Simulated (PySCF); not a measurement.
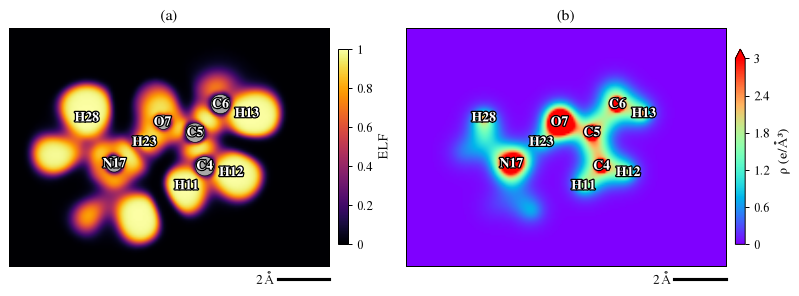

Figure 1: C5H9GaO···C3H9N. (a) ELF; (b) total electron density on the plane of atoms C5, C6 and H13. Grey discs cover the atomic cores in the ELF map.

Geometry: GFN1-xTB.

Theory: PBE0-D3(BJ)/def2-SVP, SCF density, gas phase in PySCF.

Input

```
{"job": {"kind": "inter", "xc": "PBE0", "basis": "def2-SVP", "disp": "d3bj", "pairs": false}, "charge": 0, "multiplicity": 1, "parts": [{"atoms": "0-14", "charge": -1, "multiplicity": 1}, {"atoms": "15-28", "charge": 1, "multiplicity": 1}]}
C     -0.382233    -2.727079     2.051114
C     -0.450457    -1.571033     1.694198
Ga    -0.690457     0.314034     1.124703
C      1.357937     0.900790     0.118211
C      1.549465    -0.233847    -0.622093
C      0.946913    -0.401816    -1.985610
O      2.226668    -1.277391    -0.219255
H     -0.330402    -3.743862     2.361790
H     -0.624049     1.347424     2.280656
H     -1.680371     0.505957    -0.050234
H      2.004911     1.078678     0.969642
H      1.032496     1.796823    -0.398540
H      0.432480     0.500786    -2.310111
H      1.736110    -0.647754    -2.695547
H      0.242648    -1.235955    -1.967643
C      4.688414    -0.839703     1.882028
N      3.314593    -1.337851     2.051001
C      2.666262    -0.677018     3.193848
C      3.320428    -2.796467     2.254589
H      5.136096    -1.330368     1.018226
H      4.653123     0.235223     1.705868
H      5.290155    -1.044662     2.773054
H      2.644471    -1.196647     0.779588
H      3.185751    -0.919562     4.125927
H      2.685175     0.401292     3.039944
H      1.632093    -1.015703     3.251467
H      2.288459    -3.136984     2.334564
H      3.789413    -3.270203     1.392825
H      3.868026    -3.061830     3.164144
```

Launched as:

```sh
OMP_NUM_THREADS=1 python cluster_run.py task.json out
```

> Describe what can be read from this map.

The section cuts through C, O, H and N sites.
N17···H23 (1.44 Å): the density falls to about 0.72 e/Å³ on the way; the ELF peaks at about 0.95 between the atoms.
C–O (1.31 Å): ρ is about 2.6 e/Å³ halfway; the ELF peaks at about 0.90 between the atoms; a shared but strongly polarised pair.
C–H (1.08 Å): the density is about 1.9 e/Å³ at the midpoint; the ELF climbs to about 1 towards the hydrogen, as it does in any bond to H; a covalent bond by its length.
C–C (1.37 Å): ρ is about 2.2 e/Å³ halfway; the ELF peaks at about 0.95 between the atoms: localised, covalent bonding.
The ELF also peaks beside O7, away from the bonds: lone-pair regions.

Time and hardware: the PySCF run behind this (29 atoms in its input) took 6.5 min of wall time on one thread of Intel Xeon at 2.5 GHz, with a peak memory of 1.1 GiB. The host was shared with other jobs, which can slow a run.
